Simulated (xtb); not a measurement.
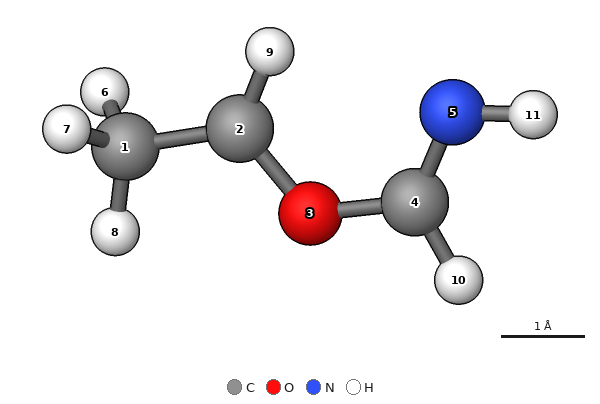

Fig. 1: The starting structure (ball-and-stick view, seen at a tilt; atoms are numbered from 1 in the order of the input). Bond lengths as drawn: C–C 1.48 Å, C–H 1.08 to 1.10 Å, C–N 1.27 Å, C–O 1.33 to 1.34 Å and H–N 1.01 Å.

C3H6NO: geometry relaxation (part 1 of 3)

- system: C3H6NO, multiplicity 2
- method: GFN1-xTB, ALPB solvent hexadecane (xtb 6.7.1 later snapshot)

The geometry comes from this level: GFN2-xTB.

What the program printed
```
* xtb version 6.7.1
   ID    Z sym.   atoms
    1    6 c      1, 2, 4
    2    8 o      3
    3    7 n      5
    4    1 h      6-11

           -------------------------------------------------
          |                Calculation Setup                |
           -------------------------------------------------

          program call               : xtb mol.coord --alpb hexadecane --gfn 1 --ohess tight
          coordinate file            : mol.coord
          omp threads                :                     1

           -------------------------------------------------
          |                 G F N 1 - x T B                 |
           -------------------------------------------------

      * Hamiltonian:
        H0-scaling (s, p, d)           1.850000    2.250000    2.000000
        zeta-weighting                 0.000000
      * Dispersion:
        s8                             2.400000
        a1                             0.630000
        a2                             5.000000
        s9                             0.000000
      * Repulsion:
        kExp                           1.500000
        rExp                           1.000000
      * Coulomb:
        alpha                          2.000000
        third order                    atomic
        anisotropic                    false
      * Halogen bond correction:
        rad-scale                      1.300000
        damping                        0.440000

      * Solvation model:               ALPB
        Solvent                        hexadecane
        Parameter file                 internal GFN1-xTB/ALPB
        Dielectric constant                1.8800E+00
        Reference state                gsolv [1 M gas/solution]
        Free energy shift                  4.2243E-03 Eh       2.6508E+00 kcal/mol
        Temperature                        2.9815E+02 K
        Density                            6.6000E-01 kg/L
        Solvent mass                       8.6180E+01 g/mol
        Interaction kernel             P16
        Born radius scaling (c1)           1.4378E+00
        Born radii integrator          GBOBC
        Born offset                        0.0000E+00 a0       0.0000E+00 AA
        H-bond correction              false
        Ion screening                  false
        Surface tension                    1.0000E-05 Eh       1.5569E+01 dyn/cm
        Grid points                               230 per atom

          ...................................................
          :                      SETUP                      :
          :.................................................:
          :  # basis functions                  32          :
          :  # atomic orbitals                  32          :
          :  # shells                           22          :
          :  # electrons                        29          :
          :  # halogen bonds                     0          :
          :  max. iterations                   250          :
          :  Hamiltonian                  GFN1-xTB          :
          :  restarted?                      false          :
          :  GBSA solvation                   true          :
          :  PC potential                    false          :
          :  electronic temp.          300.0000000     K    :
          :  accuracy                    1.0000000          :
          :  -> integral cutoff          0.2500000E+02      :
          :  -> integral neglect         0.1000000E-07      :
          :  -> SCF convergence          0.1000000E-05 Eh   :
          :  -> wf. convergence          0.2000000E-04 e    :
          :  Broyden damping             0.4000000          :
          :  net charge                          0          :
          :  unpaired electrons                  1          :
          ...................................................

 iter      E             dE          RMSdq      gap      omega  full diag
   1    -17.5363310 -0.175363E+02  0.787E+00    2.81       0.0  T
   2    -17.5750694 -0.387384E-01  0.473E+00    2.64       1.0  T
   3    -17.5733752  0.169419E-02  0.128E+00    2.77       1.0  T
   4    -17.5775120 -0.413672E-02  0.161E-01    2.62       1.0  T
   5    -17.5776490 -0.137008E-03  0.411E-02    2.65       1.0  T
   6    -17.5776569 -0.790855E-05  0.356E-03    2.65       8.5  T
   7    -17.5776570 -0.777329E-07  0.132E-03    2.65      22.9  T
   8    -17.5776570 -0.613359E-08  0.310E-04    2.65      97.3  T
   9    -17.5776570 -0.544393E-09  0.769E-05    2.65     392.1  T
  10    -17.5776570 -0.531983E-10  0.353E-05    2.65     854.6  T

   *** convergence criteria satisfied after 10 iterations ***

         #    Occupation            Energy/Eh            Energy/eV
      -------------------------------------------------------------
         1        2.0000           -0.8338022             -22.6889
       ...           ...                  ...                  ...
         9        2.0000           -0.5342607             -14.5380
        10        2.0000           -0.5326220             -14.4934
        11        2.0000           -0.5226434             -14.2218
        12        2.0000           -0.4965707             -13.5124
        13        2.0000           -0.4534229             -12.3383
        14        2.0000           -0.4221590             -11.4875
        15        1.0000           -0.3259681              -8.8700 (HOMO)
        16                         -0.2284981              -6.2177 (LUMO)
        17                         -0.1371900              -3.7331
        18                         -0.1065759              -2.9001
        19                         -0.0860351              -2.3411
        20                         -0.0718998              -1.9565
       ...                                ...                  ...
        32                          0.6566905              17.8695
      -------------------------------------------------------------
                  HL-Gap            0.0974700 Eh            2.6523 eV
             Fermi-level           -0.3256483 Eh           -8.8613 eV

 SCC (total)                   0 d,  0 h,  0 min,  0.005 sec
 SCC setup                      ...        0 min,  0.000 sec (  3.951%)
 Dispersion                     ...        0 min,  0.000 sec (  0.404%)
 classical contributions        ...        0 min,  0.000 sec (  0.133%)
 integral evaluation            ...        0 min,  0.001 sec ( 20.652%)
 iterations                     ...        0 min,  0.002 sec ( 32.900%)
 molecular gradient             ...        0 min,  0.002 sec ( 39.949%)
 printout                       ...        0 min,  0.000 sec (  1.815%)

         :::::::::::::::::::::::::::::::::::::::::::::::::::::
         ::                     SUMMARY                     ::
         :::::::::::::::::::::::::::::::::::::::::::::::::::::
         :: total energy             -17.391426571151 Eh    ::
         :: w/o Gsasa/hb/shift       -17.388475963049 Eh    ::
         :: gradient norm              0.017889149662 Eh/a0 ::
         :: HOMO-LUMO gap              2.652293705375 eV    ::
         ::.................................................::
         :: SCC energy               -17.577656957136 Eh    ::
         :: -> electrostatic           0.046754516647 Eh    ::
         :: -> Gsolv                  -0.006029948469 Eh    ::
         ::    -> Gelec               -0.003079340367 Eh    ::
         ::    -> Gsasa               -0.007174947317 Eh    ::
         ::    -> Ghb                  0.000000000000 Eh    ::
         ::    -> Gshift               0.004224339215 Eh    ::
         :: repulsion energy           0.189183565007 Eh    ::
         :: dispersion energy         -0.002953179022 Eh    ::
         :: halogen bond corr.         0.000000000000 Eh    ::
         :: add. restraining           0.000000000000 Eh    ::
         :: total charge              -0.000000000000 e     ::
         :::::::::::::::::::::::::::::::::::::::::::::::::::::

      -----------------------------------------------------------
     |                   =====================                   |
     |                        A N C O P T                        |
     |                   =====================                   |
     |               Approximate Normal Coordinate               |
     |                Rational Function Optimizer                |
      -----------------------------------------------------------

          ...................................................
          :                      SETUP                      :
          :.................................................:
          :   optimization level             tight          :
          :   max. optcycles                   200          :
          :   ANC micro-cycles                  20          :
          :   degrees of freedom                27          :
          :.................................................:
          :   RF solver                   davidson          :
          :   write xtbopt.log                true          :
          :   linear?                        false          :
          :   energy convergence         0.1000000E-05 Eh   :
          :   grad. convergence          0.8000000E-03 Eh/α :
          :   maximum RF displ.          1.0000000          :
          :   Hlow (freq-cutoff)         0.1000000E-01      :
          :   Hmax (freq-cutoff)         5.0000000          :
          :   S6 in model hess.         20.0000000          :
          ...................................................

generating ANC from exact Hessian ...
Using Lindh-Hessian (1995)
 Shifting diagonal of input Hessian by    6.5441310912322526E-003
 Lowest  eigenvalues of input Hessian
    0.000000    0.000000    0.000000    0.000000    0.000000    0.000000
    0.010000    0.015431    0.019071    0.029538    0.040381    0.045467
    0.073684    0.078069    0.102709    0.117960    0.124983    0.135854
 Highest eigenvalues
    1.136842    1.214016    1.460246    1.490606    1.939690    2.236135

........................................................................
.............................. CYCLE    1 ..............................
........................................................................

 iter      E             dE          RMSdq      gap      omega  full diag
   1    -17.5776570 -0.175777E+02  0.226E-06    2.65       0.0  T
   2    -17.5776570 -0.710543E-14  0.114E-06    2.65   26365.5  T
   3    -17.5776570 -0.355271E-14  0.459E-07    2.65   65662.7  T
     SCC iter.                  ...        0 min,  0.001 sec
     gradient                   ...        0 min,  0.002 sec
 * total energy  :   -17.3914266 Eh     change       -0.5758949E-11 Eh
   gradient norm :     0.0178892 Eh/α   predicted     0.0000000E+00 (-100.00%)
   displ. norm   :     0.0792509 α      lambda       -0.6258347E-03
   maximum displ.:     0.0479715 α      in ANC's #3, #5, #12, ...

........................................................................
.............................. CYCLE    2 ..............................
........................................................................

 iter      E             dE          RMSdq      gap      omega  full diag
   1    -17.5730226 -0.175730E+02  0.479E-02    2.62       0.0  T
   2    -17.5730349 -0.123518E-04  0.171E-02    2.61       1.8  T
   3    -17.5730360 -0.109904E-05  0.109E-02    2.61       2.8  T
   4    -17.5730361 -0.935796E-07  0.211E-03    2.61      14.3  T
   5    -17.5730361 -0.287784E-08  0.343E-04    2.61      88.0  T
   6    -17.5730361 -0.430596E-09  0.139E-04    2.61     216.8  T
   7    -17.5730361 -0.675939E-10  0.237E-05    2.61    1270.1  T
     SCC iter.                  ...        0 min,  0.001 sec
     gradient                   ...        0 min,  0.002 sec
 * total energy  :   -17.3918493 Eh     change       -0.4227309E-03 Eh
   gradient norm :     0.0074886 Eh/α   predicted    -0.3148832E-03 ( -25.51%)
   displ. norm   :     0.0569411 α      lambda       -0.1672992E-03
   maximum displ.:     0.0411901 α      in ANC's #3, #5, #11, ...

........................................................................
.............................. CYCLE    3 ..............................
........................................................................

 iter      E             dE          RMSdq      gap      omega  full diag
   1    -17.5710297 -0.175710E+02  0.305E-02    2.59       0.0  T
   2    -17.5710333 -0.357318E-05  0.101E-02    2.59       3.0  T
   3    -17.5710336 -0.343630E-06  0.746E-03    2.59       4.0  T
   4    -17.5710337 -0.606856E-07  0.115E-03    2.59      26.2  T
   5    -17.5710337 -0.611347E-09  0.256E-04    2.59     117.6  T
   6    -17.5710337 -0.164391E-09  0.765E-05    2.59     394.4  T
   7    -17.5710337 -0.260272E-10  0.952E-06    2.59    3167.8  T
     SCC iter.                  ...        0 min,  0.001 sec
     gradient                   ...        0 min,  0.002 sec
 * total energy  :   -17.3919457 Eh     change       -0.9643385E-04 Eh
   gradient norm :     0.0023217 Eh/α   predicted    -0.8392178E-04 ( -12.97%)
   displ. norm   :     0.0191103 α      lambda       -0.1898418E-04
   maximum displ.:     0.0141538 α      in ANC's #3, #11, #14, ...

........................................................................
.............................. CYCLE    4 ..............................
........................................................................

 iter      E             dE          RMSdq      gap      omega  full diag
   1    -17.5710683 -0.175711E+02  0.632E-03    2.59       0.0  T
   2    -17.5710685 -0.149041E-06  0.331E-03    2.59       9.1  T
   3    -17.5710685 -0.120366E-07  0.193E-03    2.59      15.6  T
   4    -17.5710685 -0.228662E-08  0.251E-04    2.59     120.0  T
   5    -17.5710685 -0.197208E-09  0.861E-05    2.59     350.1  T
   6    -17.5710685 -0.147686E-10  0.147E-05    2.59    2049.2  T
     SCC iter.                  ...        0 min,  0.001 sec
     gradient                   ...        0 min,  0.002 sec
 * total energy  :   -17.3919592 Eh     change       -0.1351264E-04 Eh
   gradient norm :     0.0014785 Eh/α   predicted    -0.9495861E-05 ( -29.73%)
   displ. norm   :     0.0242613 α      lambda       -0.1010089E-04
   maximum displ.:     0.0162970 α      in ANC's #3, #11, #16, ...

........................................................................
.............................. CYCLE    5 ..............................
........................................................................
```

The xtb run behind this (11 atoms in its input) took 0.31 s of wall time on one thread of Arm Neoverse V2. The command was `xtb mol.coord --alpb hexadecane --gfn 1 --ohess tight | tee run.log`. The host was shared, so the time is rough.
